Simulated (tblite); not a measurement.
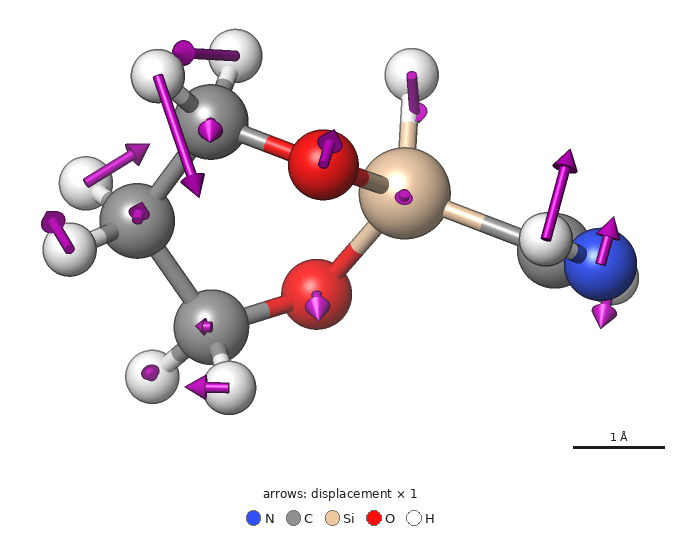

This is a relaxation of C$_{4}$H$_{9}$NO$_{2}$Si. The starting structure is drawn; purple arrows show the displacements, at their true length. The two geometries are superimposed by the best rigid fit.

The picture is a ball-and-stick view, seen at a tilt.

Level of theory: GFN2-xTB geometry optimisation, gas phase (tblite). 

Q: Which element moves most?

A: Hydrogen: up to 1.49 Å, against 0.60 Å for oxygen.

Q: What happened in the run?

A: The largest moves after the best rigid fit, 1.49 Å, are those of H atoms. Largest moves by element: H 1.49 Å, O 0.60 Å, N 0.56 Å, C 0.39 Å, Si 0.20 Å. Among the contacts that change: O–Si 1.743 → 1.633 Å, C–Si 2.981 → 2.881 Å, C–Si 1.803 → 1.896 Å, O–Si 1.709 → 1.630 Å. Bond angles that change, for instance: Si–O–C 102.6° → 121.5°, Si–O–C 112.4° → 121.5°, O–C–H 113.7° → 108.2°. Among other motions, torsion angles change about C–O by about 90°, C–C by about 85°, O–Si by about 40°. Over 158 geometry steps the energy falls by 0.996 eV. Cost: 1.9 s on 1 thread of Arm Neoverse N1, with other jobs on the host.
